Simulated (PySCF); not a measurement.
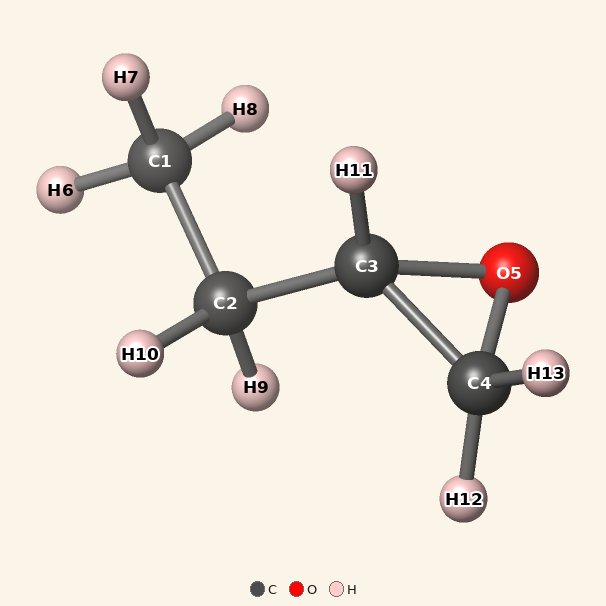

Geometry: a distorted geometry made from a computed GFN2-xTB structure, not a minimum. Electric field gradients from the ground-state density, B3LYP/pcJ-1 (PySCF 2.14.0), non-relativistic apart from any core potentials.

Give the largest field-gradient component, the quadrupole coupling constant and the asymmetry for 17O at O5 (Q = −25.6 mb), 2H at H6 (Q = 2.86 mb), 2H at H7 (Q = 2.86 mb).

```tsv
atom	V_zz (a.u.)	e²qQ/h (MHz)	η
O5	−2.206	13.27	0.07
H6	0.306	0.205	0.02
H7	0.304	0.204	0.03
```

Time and hardware: the B3LYP/pcJ-1 indirect spin-spin coupling run behind this (13 atoms in its input) took 25 s on one thread (processor not recorded).
